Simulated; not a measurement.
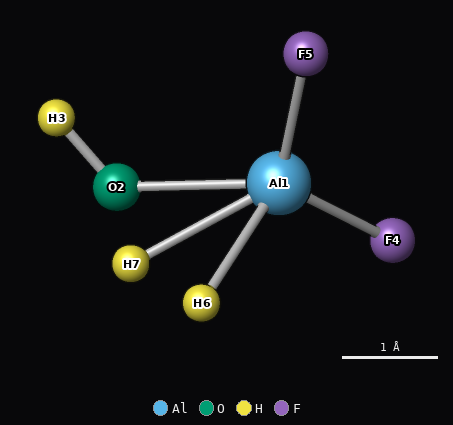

**Figure 1.** The input geometry (ball-and-stick view, seen on its broad side; atoms are numbered from 1 in the order of the input). Sticks mark near contacts.

## AlH₃OF₂: molecular dynamics (part 1 of 3)

System: AlH₃OF₂.
Method: RKS PBE-D4/def2-SVP.

It belongs to a series of runs on one base structure; here: dynamics from the highest image of the converged band. Figures and captions count atoms from 1; the log counts them from 0 in places.

### Output
```
Engine: dft, aarch64-unknown-linux-gnu
Functional definition: PBE
  parameter kappa = 0.804
  parameter beta = 0.06672455060314922
  exchange = pbe_x(kappa = kappa, mu = beta*pi^2/3)
  correlation = pbe_c(beta = beta)
806 factors; their error is unknown
mean field evaluation 1: about -14103.4038 eV, gradient 7.0e1 eV
mean field evaluation 2: about -14071.0750 eV, gradient 1.5e2 eV
mean field evaluation 4: about -14111.2471 eV, gradient 8.8e0 eV
mean field evaluation 8: about -14111.3857 eV, gradient 2.7e-1 eV
mean field evaluation 16: about -14111.3430 eV, gradient 1.3e-4 eV
mean field -14111.34300885 eV, -518.5822905634 hartree, gradient 3.6e-5 eV, S^2 0.000000; 0 other end points of the search recorded, 0 dependent functions left out
the calculation of the forces begins
reference -14111.34304836 eV, -518.5822920154 hartree; 21, 21 occupied and 54, 54 virtual orbitals, 806 factors
md step     0: t =     0.00 fs  T =   100.0 K  F+E_penalty+E_count = -14111.43360067 eV  E_kin = 0.064630 eV  conserved = -14111.36897067 eV  (26 SCF iters)
these checks for a lower state are left out or cut short: starts, cluster_reference, orbital_swaps, neighbouring_geometries, increment
806 factors; their error is unknown
mean field -14111.34274334 eV, -518.5822808062 hartree, gradient 6.2e-6 eV, S^2 0.000000; 0 other end points of the search recorded, 0 dependent functions left out
the calculation of the forces begins
reference -14111.34278285 eV, -518.5822822582 hartree; 21, 21 occupied and 54, 54 virtual orbitals, 806 factors
md step     1: t =     0.50 fs  T =    99.5 K  F+E_penalty+E_count = -14111.43330200 eV  E_kin = 0.064334 eV  conserved = -14111.36896846 eV  (29 SCF iters)
[... from here on the SCF iterations and repeated set-up lines of each step are left out, up to the last step ...]
md step     2: t =     1.00 fs  T =    98.2 K  F+E_penalty+E_count = -14111.43245451 eV  E_kin = 0.063490 eV  conserved = -14111.36896442 eV  (29 SCF iters)
md step     3: t =     1.50 fs  T =    96.2 K  F+E_penalty+E_count = -14111.43111244 eV  E_kin = 0.062152 eV  conserved = -14111.36896024 eV  (29 SCF iters)
md step     4: t =     2.00 fs  T =    93.4 K  F+E_penalty+E_count = -14111.42933826 eV  E_kin = 0.060382 eV  conserved = -14111.36895652 eV  (29 SCF iters)
md step     5: t =     2.50 fs  T =    90.1 K  F+E_penalty+E_count = -14111.42718997 eV  E_kin = 0.058236 eV  conserved = -14111.36895363 eV  (29 SCF iters)
md step     6: t =     3.00 fs  T =    86.3 K  F+E_penalty+E_count = -14111.42471483 eV  E_kin = 0.055764 eV  conserved = -14111.36895133 eV  (29 SCF iters)
md step     7: t =     3.50 fs  T =    82.0 K  F+E_penalty+E_count = -14111.42195281 eV  E_kin = 0.053004 eV  conserved = -14111.36894898 eV  (29 SCF iters)
md step     8: t =     4.00 fs  T =    77.4 K  F+E_penalty+E_count = -14111.41894587 eV  E_kin = 0.050000 eV  conserved = -14111.36894594 eV  (29 SCF iters)
md step     9: t =     4.50 fs  T =    72.4 K  F+E_penalty+E_count = -14111.41574713 eV  E_kin = 0.046805 eV  conserved = -14111.36894199 eV  (29 SCF iters)
md step    10: t =     5.00 fs  T =    67.3 K  F+E_penalty+E_count = -14111.41242379 eV  E_kin = 0.043486 eV  conserved = -14111.36893741 eV  (29 SCF iters)
md step    11: t =     5.50 fs  T =    62.1 K  F+E_penalty+E_count = -14111.40905209 eV  E_kin = 0.040119 eV  conserved = -14111.36893290 eV  (29 SCF iters)
md step    12: t =     6.00 fs  T =    56.9 K  F+E_penalty+E_count = -14111.40570626 eV  E_kin = 0.036777 eV  conserved = -14111.36892958 eV  (29 SCF iters)
md step    13: t =     6.50 fs  T =    51.9 K  F+E_penalty+E_count = -14111.40244488 eV  E_kin = 0.033518 eV  conserved = -14111.36892730 eV  (29 SCF iters)
md step    14: t =     7.00 fs  T =    47.0 K  F+E_penalty+E_count = -14111.39930511 eV  E_kin = 0.030379 eV  conserved = -14111.36892637 eV  (29 SCF iters)
md step    15: t =     7.50 fs  T =    42.4 K  F+E_penalty+E_count = -14111.39630199 eV  E_kin = 0.027376 eV  conserved = -14111.36892620 eV  (29 SCF iters)
md step    16: t =     8.00 fs  T =    37.9 K  F+E_penalty+E_count = -14111.39343812 eV  E_kin = 0.024512 eV  conserved = -14111.36892588 eV  (29 SCF iters)
md step    17: t =     8.50 fs  T =    33.7 K  F+E_penalty+E_count = -14111.39071792 eV  E_kin = 0.021793 eV  conserved = -14111.36892457 eV  (21 SCF iters)
md step    18: t =     9.00 fs  T =    29.8 K  F+E_penalty+E_count = -14111.38816127 eV  E_kin = 0.019239 eV  conserved = -14111.36892184 eV  (27 SCF iters)
md step    19: t =     9.50 fs  T =    26.1 K  F+E_penalty+E_count = -14111.38581029 eV  E_kin = 0.016892 eV  conserved = -14111.36891790 eV  (21 SCF iters)
md step    20: t =    10.00 fs  T =    22.9 K  F+E_penalty+E_count = -14111.38372600 eV  E_kin = 0.014812 eV  conserved = -14111.36891358 eV  (21 SCF iters)
md step    21: t =    10.50 fs  T =    20.2 K  F+E_penalty+E_count = -14111.38197581 eV  E_kin = 0.013066 eV  conserved = -14111.36890993 eV  (21 SCF iters)
md step    22: t =    11.00 fs  T =    18.1 K  F+E_penalty+E_count = -14111.38061692 eV  E_kin = 0.011709 eV  conserved = -14111.36890779 eV  (21 SCF iters)
md step    23: t =    11.50 fs  T =    16.7 K  F+E_penalty+E_count = -14111.37968302 eV  E_kin = 0.010776 eV  conserved = -14111.36890746 eV  (22 SCF iters)
md step    24: t =    12.00 fs  T =    15.9 K  F+E_penalty+E_count = -14111.37917980 eV  E_kin = 0.010271 eV  conserved = -14111.36890855 eV  (21 SCF iters)
md step    25: t =    12.50 fs  T =    15.8 K  F+E_penalty+E_count = -14111.37909066 eV  E_kin = 0.010180 eV  conserved = -14111.36891026 eV  (20 SCF iters)
md step    26: t =    13.00 fs  T =    16.2 K  F+E_penalty+E_count = -14111.37938918 eV  E_kin = 0.010477 eV  conserved = -14111.36891178 eV  (22 SCF iters)
md step    27: t =    13.50 fs  T =    17.2 K  F+E_penalty+E_count = -14111.38005156 eV  E_kin = 0.011139 eV  conserved = -14111.36891268 eV  (22 SCF iters)
md step    28: t =    14.00 fs  T =    18.8 K  F+E_penalty+E_count = -14111.38106323 eV  E_kin = 0.012150 eV  conserved = -14111.36891309 eV  (22 SCF iters)
md step    29: t =    14.50 fs  T =    20.9 K  F+E_penalty+E_count = -14111.38241686 eV  E_kin = 0.013503 eV  conserved = -14111.36891362 eV  (22 SCF iters)
md step    30: t =    15.00 fs  T =    23.5 K  F+E_penalty+E_count = -14111.38410339 eV  E_kin = 0.015188 eV  conserved = -14111.36891496 eV  (22 SCF iters)
md step    31: t =    15.50 fs  T =    26.6 K  F+E_penalty+E_count = -14111.38610093 eV  E_kin = 0.017183 eV  conserved = -14111.36891760 eV  (21 SCF iters)
md step    32: t =    16.00 fs  T =    30.1 K  F+E_penalty+E_count = -14111.38836732 eV  E_kin = 0.019446 eV  conserved = -14111.36892152 eV  (21 SCF iters)
md step    33: t =    16.50 fs  T =    33.9 K  F+E_penalty+E_count = -14111.39084030 eV  E_kin = 0.021914 eV  conserved = -14111.36892618 eV  (21 SCF iters)
md step    34: t =    17.00 fs  T =    37.9 K  F+E_penalty+E_count = -14111.39344593 eV  E_kin = 0.024515 eV  conserved = -14111.36893067 eV  (21 SCF iters)
md step    35: t =    17.50 fs  T =    42.1 K  F+E_penalty+E_count = -14111.39611254 eV  E_kin = 0.027178 eV  conserved = -14111.36893411 eV  (29 SCF iters)
md step    36: t =    18.00 fs  T =    46.2 K  F+E_penalty+E_count = -14111.39878449 eV  E_kin = 0.029849 eV  conserved = -14111.36893599 eV  (29 SCF iters)
md step    37: t =    18.50 fs  T =    50.3 K  F+E_penalty+E_count = -14111.40143019 eV  E_kin = 0.032494 eV  conserved = -14111.36893637 eV  (29 SCF iters)
md step    38: t =    19.00 fs  T =    54.3 K  F+E_penalty+E_count = -14111.40404103 eV  E_kin = 0.035105 eV  conserved = -14111.36893593 eV  (29 SCF iters)
md step    39: t =    19.50 fs  T =    58.3 K  F+E_penalty+E_count = -14111.40662171 eV  E_kin = 0.037686 eV  conserved = -14111.36893551 eV  (29 SCF iters)
md step    40: t =    20.00 fs  T =    62.3 K  F+E_penalty+E_count = -14111.40917724 eV  E_kin = 0.040241 eV  conserved = -14111.36893578 eV  (29 SCF iters)
md step    41: t =    20.50 fs  T =    66.2 K  F+E_penalty+E_count = -14111.41170321 eV  E_kin = 0.042766 eV  conserved = -14111.36893684 eV  (26 SCF iters)
md step    42: t =    21.00 fs  T =    70.0 K  F+E_penalty+E_count = -14111.41418453 eV  E_kin = 0.045246 eV  conserved = -14111.36893814 eV  (29 SCF iters)
md step    43: t =    21.50 fs  T =    73.8 K  F+E_penalty+E_count = -14111.41660356 eV  E_kin = 0.047665 eV  conserved = -14111.36893882 eV  (29 SCF iters)
md step    44: t =    22.00 fs  T =    77.4 K  F+E_penalty+E_count = -14111.41895354 eV  E_kin = 0.050015 eV  conserved = -14111.36893807 eV  (29 SCF iters)
md step    45: t =    22.50 fs  T =    80.9 K  F+E_penalty+E_count = -14111.42125061 eV  E_kin = 0.052315 eV  conserved = -14111.36893557 eV  (29 SCF iters)
md step    46: t =    23.00 fs  T =    84.5 K  F+E_penalty+E_count = -14111.42353824 eV  E_kin = 0.054607 eV  conserved = -14111.36893160 eV  (29 SCF iters)
md step    47: t =    23.50 fs  T =    88.1 K  F+E_penalty+E_count = -14111.42588224 eV  E_kin = 0.056955 eV  conserved = -14111.36892696 eV  (28 SCF iters)
md step    48: t =    24.00 fs  T =    92.0 K  F+E_penalty+E_count = -14111.42835825 eV  E_kin = 0.059436 eV  conserved = -14111.36892243 eV  (28 SCF iters)
md step    49: t =    24.50 fs  T =    96.1 K  F+E_penalty+E_count = -14111.43103820 eV  E_kin = 0.062120 eV  conserved = -14111.36891862 eV  (28 SCF iters)
md step    50: t =    25.00 fs  T =   100.7 K  F+E_penalty+E_count = -14111.43398129 eV  E_kin = 0.065066 eV  conserved = -14111.36891550 eV  (28 SCF iters)
md step    51: t =    25.50 fs  T =   105.7 K  F+E_penalty+E_count = -14111.43723441 eV  E_kin = 0.068322 eV  conserved = -14111.36891245 eV  (28 SCF iters)
md step    52: t =    26.00 fs  T =   111.3 K  F+E_penalty+E_count = -14111.44084199 eV  E_kin = 0.071933 eV  conserved = -14111.36890855 eV  (28 SCF iters)
md step    53: t =    26.50 fs  T =   117.5 K  F+E_penalty+E_count = -14111.44486143 eV  E_kin = 0.075959 eV  conserved = -14111.36890293 eV  (28 SCF iters)
md step    54: t =    27.00 fs  T =   124.5 K  F+E_penalty+E_count = -14111.44937753 eV  E_kin = 0.080482 eV  conserved = -14111.36889544 eV  (28 SCF iters)
md step    55: t =    27.50 fs  T =   132.5 K  F+E_penalty+E_count = -14111.45450760 eV  E_kin = 0.085621 eV  conserved = -14111.36888624 eV  (28 SCF iters)
md step    56: t =    28.00 fs  T =   141.6 K  F+E_penalty+E_count = -14111.46039586 eV  E_kin = 0.091519 eV  conserved = -14111.36887677 eV  (28 SCF iters)
md step    57: t =    28.50 fs  T =   152.1 K  F+E_penalty+E_count = -14111.46719414 eV  E_kin = 0.098326 eV  conserved = -14111.36886864 eV  (28 SCF iters)
md step    58: t =    29.00 fs  T =   164.3 K  F+E_penalty+E_count = -14111.47503763 eV  E_kin = 0.106174 eV  conserved = -14111.36886318 eV  (28 SCF iters)
md step    59: t =    29.50 fs  T =   178.2 K  F+E_penalty+E_count = -14111.48402363 eV  E_kin = 0.115162 eV  conserved = -14111.36886168 eV  (28 SCF iters)
md step    60: t =    30.00 fs  T =   193.9 K  F+E_penalty+E_count = -14111.49419809 eV  E_kin = 0.125334 eV  conserved = -14111.36886394 eV  (26 SCF iters)
md step    61: t =    30.50 fs  T =   211.5 K  F+E_penalty+E_count = -14111.50555721 eV  E_kin = 0.136688 eV  conserved = -14111.36886964 eV  (27 SCF iters)
md step    62: t =    31.00 fs  T =   230.8 K  F+E_penalty+E_count = -14111.51805756 eV  E_kin = 0.149181 eV  conserved = -14111.36887700 eV  (27 SCF iters)
md step    63: t =    31.50 fs  T =   251.8 K  F+E_penalty+E_count = -14111.53163681 eV  E_kin = 0.162752 eV  conserved = -14111.36888486 eV  (26 SCF iters)
md step    64: t =    32.00 fs  T =   274.4 K  F+E_penalty+E_count = -14111.54623480 eV  E_kin = 0.177343 eV  conserved = -14111.36889166 eV  (27 SCF iters)
md step    65: t =    32.50 fs  T =   298.5 K  F+E_penalty+E_count = -14111.56181537 eV  E_kin = 0.192919 eV  conserved = -14111.36889615 eV  (27 SCF iters)
md step    66: t =    33.00 fs  T =   324.1 K  F+E_penalty+E_count = -14111.57838177 eV  E_kin = 0.209484 eV  conserved = -14111.36889781 eV  (27 SCF iters)
md step    67: t =    33.50 fs  T =   351.4 K  F+E_penalty+E_count = -14111.59597834 eV  E_kin = 0.227081 eV  conserved = -14111.36889766 eV  (26 SCF iters)
md step    68: t =    34.00 fs  T =   380.3 K  F+E_penalty+E_count = -14111.61466887 eV  E_kin = 0.245770 eV  conserved = -14111.36889857 eV  (26 SCF iters)
md step    69: t =    34.50 fs  T =   410.9 K  F+E_penalty+E_count = -14111.63448826 eV  E_kin = 0.265584 eV  conserved = -14111.36890437 eV  (26 SCF iters)
md step    70: t =    35.00 fs  T =   443.2 K  F+E_penalty+E_count = -14111.65537865 eV  E_kin = 0.286460 eV  conserved = -14111.36891854 eV  (26 SCF iters, 3 dispersion substeps)
md step    71: t =    35.50 fs  T =   476.9 K  F+E_penalty+E_count = -14111.67713653 eV  E_kin = 0.308194 eV  conserved = -14111.36894210 eV  (27 SCF iters, 3 dispersion substeps)
md step    72: t =    36.00 fs  T =   511.3 K  F+E_penalty+E_count = -14111.69940348 eV  E_kin = 0.330432 eV  conserved = -14111.36897174 eV  (27 SCF iters, 3 dispersion substeps)
md step    73: t =    36.50 fs  T =   545.7 K  F+E_penalty+E_count = -14111.72171945 eV  E_kin = 0.352718 eV  conserved = -14111.36900127 eV  (27 SCF iters, 3 dispersion substeps)
md step    74: t =    37.00 fs  T =   579.6 K  F+E_penalty+E_count = -14111.74362140 eV  E_kin = 0.374597 eV  conserved = -14111.36902412 eV  (27 SCF iters, 3 dispersion substeps)
md step    75: t =    37.50 fs  T =   612.3 K  F+E_penalty+E_count = -14111.76474673 eV  E_kin = 0.395710 eV  conserved = -14111.36903676 eV  (27 SCF iters, 3 dispersion substeps)
md step    76: t =    38.00 fs  T =   643.4 K  F+E_penalty+E_count = -14111.78489332 eV  E_kin = 0.415854 eV  conserved = -14111.36903954 eV  (27 SCF iters, 3 dispersion substeps)
md step    77: t =    38.50 fs  T =   673.0 K  F+E_penalty+E_count = -14111.80401330 eV  E_kin = 0.434976 eV  conserved = -14111.36903701 eV  (27 SCF iters, 3 dispersion substeps)
md step    78: t =    39.00 fs  T =   701.1 K  F+E_penalty+E_count = -14111.82214400 eV  E_kin = 0.453108 eV  conserved = -14111.36903586 eV  (27 SCF iters, 3 dispersion substeps)
md step    79: t =    39.50 fs  T =   727.6 K  F+E_penalty+E_count = -14111.83930760 eV  E_kin = 0.470266 eV  conserved = -14111.36904206 eV  (27 SCF iters, 3 dispersion substeps)
md step    80: t =    40.00 fs  T =   752.5 K  F+E_penalty+E_count = -14111.85542123 eV  E_kin = 0.486363 eV  conserved = -14111.36905846 eV  (25 SCF iters, 3 dispersion substeps)
md step    81: t =    40.50 fs  T =   775.5 K  F+E_penalty+E_count = -14111.87025640 eV  E_kin = 0.501173 eV  conserved = -14111.36908304 eV  (27 SCF iters, 3 dispersion substeps)
md step    82: t =    41.00 fs  T =   795.9 K  F+E_penalty+E_count = -14111.88347377 eV  E_kin = 0.514365 eV  conserved = -14111.36910847 eV  (27 SCF iters, 3 dispersion substeps)
md step    83: t =    41.50 fs  T =   813.3 K  F+E_penalty+E_count = -14111.89473594 eV  E_kin = 0.525612 eV  conserved = -14111.36912435 eV  (27 SCF iters, 3 dispersion substeps)
md step    84: t =    42.00 fs  T =   827.4 K  F+E_penalty+E_count = -14111.90386063 eV  E_kin = 0.534738 eV  conserved = -14111.36912230 eV  (26 SCF iters, 3 dispersion substeps)
md step    85: t =    42.50 fs  T =   838.4 K  F+E_penalty+E_count = -14111.91093504 eV  E_kin = 0.541833 eV  conserved = -14111.36910226 eV  (27 SCF iters, 3 dispersion substeps)
md step    86: t =    43.00 fs  T =   846.7 K  F+E_penalty+E_count = -14111.91630118 eV  E_kin = 0.547227 eV  conserved = -14111.36907454 eV  (27 SCF iters, 3 dispersion substeps)
md step    87: t =    43.50 fs  T =   853.1 K  F+E_penalty+E_count = -14111.92038420 eV  E_kin = 0.551329 eV  conserved = -14111.36905500 eV  (27 SCF iters, 3 dispersion substeps)
md step    88: t =    44.00 fs  T =   857.8 K  F+E_penalty+E_count = -14111.92344772 eV  E_kin = 0.554393 eV  conserved = -14111.36905471 eV  (27 SCF iters, 3 dispersion substeps)
md step    89: t =    44.50 fs  T =   860.9 K  F+E_penalty+E_count = -14111.92544033 eV  E_kin = 0.556370 eV  conserved = -14111.36907060 eV  (27 SCF iters, 3 dispersion substeps)
md step    90: t =    45.00 fs  T =   861.8 K  F+E_penalty+E_count = -14111.92605750 eV  E_kin = 0.556969 eV  conserved = -14111.36908807 eV  (27 SCF iters, 3 dispersion substeps)
md step    91: t =    45.50 fs  T =   860.1 K  F+E_penalty+E_count = -14111.92498325 eV  E_kin = 0.555893 eV  conserved = -14111.36909026 eV  (27 SCF iters, 3 dispersion substeps)
md step    92: t =    46.00 fs  T =   855.8 K  F+E_penalty+E_count = -14111.92215328 eV  E_kin = 0.553084 eV  conserved = -14111.36906938 eV  (27 SCF iters, 3 dispersion substeps)
md step    93: t =    46.50 fs  T =   849.2 K  F+E_penalty+E_count = -14111.91787292 eV  E_kin = 0.548842 eV  conserved = -14111.36903046 eV  (27 SCF iters, 3 dispersion substeps)
md step    94: t =    47.00 fs  T =   841.3 K  F+E_penalty+E_count = -14111.91273651 eV  E_kin = 0.543749 eV  conserved = -14111.36898702 eV  (27 SCF iters, 3 dispersion substeps)
md step    95: t =    47.50 fs  T =   833.1 K  F+E_penalty+E_count = -14111.90741426 eV  E_kin = 0.538461 eV  conserved = -14111.36895358 eV  (27 SCF iters, 3 dispersion substeps)
md step    96: t =    48.00 fs  T =   825.4 K  F+E_penalty+E_count = -14111.90242520 eV  E_kin = 0.533486 eV  conserved = -14111.36893901 eV  (27 SCF iters, 3 dispersion substeps)
md step    97: t =    48.50 fs  T =   818.6 K  F+E_penalty+E_count = -14111.89799700 eV  E_kin = 0.529054 eV  conserved = -14111.36894346 eV  (27 SCF iters, 3 dispersion substeps)
md step    98: t =    49.00 fs  T =   812.5 K  F+E_penalty+E_count = -14111.89406272 eV  E_kin = 0.525105 eV  conserved = -14111.36895806 eV  (27 SCF iters, 3 dispersion substeps)
md step    99: t =    49.50 fs  T =   806.8 K  F+E_penalty+E_count = -14111.89039545 eV  E_kin = 0.521427 eV  conserved = -14111.36896855 eV  (26 SCF iters, 3 dispersion substeps)
md step   100: t =    50.00 fs  T =   801.3 K  F+E_penalty+E_count = -14111.88682666 eV  E_kin = 0.517864 eV  conserved = -14111.36896228 eV  (27 SCF iters, 3 dispersion substeps)
md step   101: t =    50.50 fs  T =   796.1 K  F+E_penalty+E_count = -14111.88343953 eV  E_kin = 0.514503 eV  conserved = -14111.36893633 eV  (26 SCF iters, 3 dispersion substeps)
md step   102: t =    51.00 fs  T =   791.7 K  F+E_penalty+E_count = -14111.88061029 eV  E_kin = 0.511708 eV  conserved = -14111.36890232 eV  (26 SCF iters, 3 dispersion substeps)
md step   103: t =    51.50 fs  T =   789.0 K  F+E_penalty+E_count = -14111.87883388 eV  E_kin = 0.509953 eV  conserved = -14111.36888043 eV  (26 SCF iters, 3 dispersion substeps)
md step   104: t =    52.00 fs  T =   788.4 K  F+E_penalty+E_count = -14111.87842035 eV  E_kin = 0.509534 eV  conserved = -14111.36888623 eV  (26 SCF iters, 3 dispersion substeps)
md step   105: t =    52.50 fs  T =   789.6 K  F+E_penalty+E_count = -14111.87926601 eV  E_kin = 0.510348 eV  conserved = -14111.36891820 eV  (26 SCF iters, 3 dispersion substeps)
md step   106: t =    53.00 fs  T =   792.1 K  F+E_penalty+E_count = -14111.88087809 eV  E_kin = 0.511920 eV  conserved = -14111.36895832 eV  (26 SCF iters, 3 dispersion substeps)
md step   107: t =    53.50 fs  T =   794.8 K  F+E_penalty+E_count = -14111.88264537 eV  E_kin = 0.513660 eV  conserved = -14111.36898495 eV  (26 SCF iters, 3 dispersion substeps)
md step   108: t =    54.00 fs  T =   797.1 K  F+E_penalty+E_count = -14111.88416430 eV  E_kin = 0.515177 eV  conserved = -14111.36898699 eV  (26 SCF iters, 3 dispersion substeps)
md step   109: t =    54.50 fs  T =   799.1 K  F+E_penalty+E_count = -14111.88540678 eV  E_kin = 0.516437 eV  conserved = -14111.36896929 eV  (26 SCF iters, 3 dispersion substeps)
md step   110: t =    55.00 fs  T =   801.0 K  F+E_penalty+E_count = -14111.88664682 eV  E_kin = 0.517700 eV  conserved = -14111.36894730 eV  (26 SCF iters, 3 dispersion substeps)
md step   111: t =    55.50 fs  T =   803.5 K  F+E_penalty+E_count = -14111.88822236 eV  E_kin = 0.519285 eV  conserved = -14111.36893736 eV  (26 SCF iters, 3 dispersion substeps)
md step   112: t =    56.00 fs  T =   806.6 K  F+E_penalty+E_count = -14111.89028128 eV  E_kin = 0.521333 eV  conserved = -14111.36894858 eV  (26 SCF iters, 3 dispersion substeps)
md step   113: t =    56.50 fs  T =   810.2 K  F+E_penalty+E_count = -14111.89263951 eV  E_kin = 0.523661 eV  conserved = -14111.36897887 eV  (26 SCF iters, 3 dispersion substeps)
```

Cost: the PBE-D4/def2-SVP dynamics run behind this (7 atoms in its input) took 5.7 min on one thread of Arm Neoverse V1, with a peak memory of 0.14 GiB. Launch command: `dft run input.yaml --threads 1 --pin off --max-ram 2048MiB --backend cpu --events-out ev --progress --plain --runs-dir out`. The host was shared, so the time is rough. The program was a development build.
